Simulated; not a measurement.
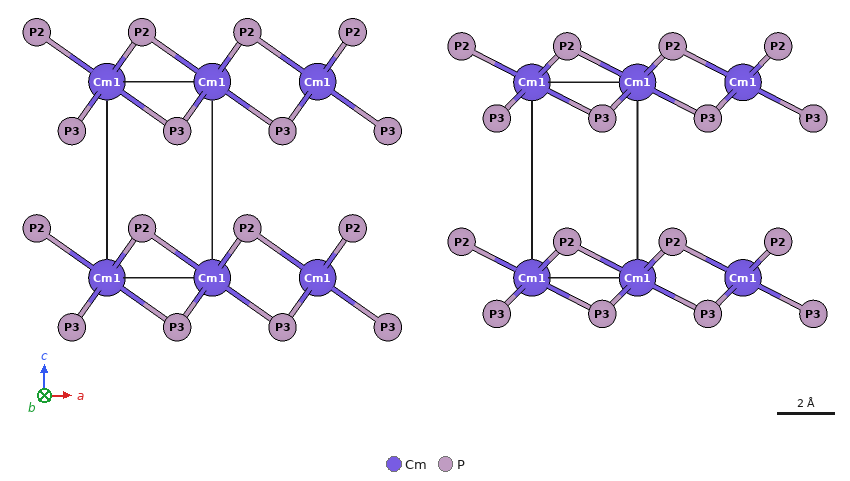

Two geometries of crystalline CmP₂ (built on the CdI2 type) (coarse preliminary run), drawn at one scale. One is the start of a relaxation, the other its converged end. The picture is a ball-and-stick view of the cell of the calculation, repeated 2 × 1 × 1 with one cell outlined, seen along the b axis.

The calculation used an electronic-structure code, DFT PBE+U, scalar-relativistic, plane waves, PAW. (plane-wave cutoff 420 eV; k-point mesh 6 × 6 × 4; occupations gaussian; smearing width 0.05 eV; U Cm 4.0 eV; collinear spin; cell relaxed at fixed volume; force threshold 0.04 eV/Å; at most 40 steps)

> Which one is relaxed?

The right one is the relaxed one. Over 4 accepted moves (5 points after the start) the energy falls by 221 meV per atom. The largest force component goes from 1.2 to 0.0034 eV/Å. Pressure: −6.87 GPa at the start and −0.18 GPa at the end. At 1 point the geometry stayed and the basis and grid were re-selected for the new cell (energy shift of less than 0.05 meV per atom at most each time). The largest moves relative to the cell, 0.46 Å, are those of P2 and P3. P2 goes along −c. Cm stays in place. The drawn cell changes at constant volume: a = b 4.273 → 4.282 Å (+0.2 %), c 6.894 → 6.867 Å (−0.4 %). Near-neighbour distances that change, for instance: Cm1–P2 3.017 → 2.778 Å. Among the angles between lasting bonds that change: P2–Cm1–P3 89.8° → 79.2°, P2–Cm1–P2 90.2° → 100.8°, Cm1–P2–Cm1 90.2° → 100.8°. The space group stays P-3m1 (No. 164). The run may lie on a higher electronic state than the lowest, so the end point isn't shown to be the ground-state structure.

Run time: the PBE+U fixed-volume relaxation behind this (3 atoms in its input) took 9.8 s of wall time on 2 threads (processor not recorded). The program was a development build.
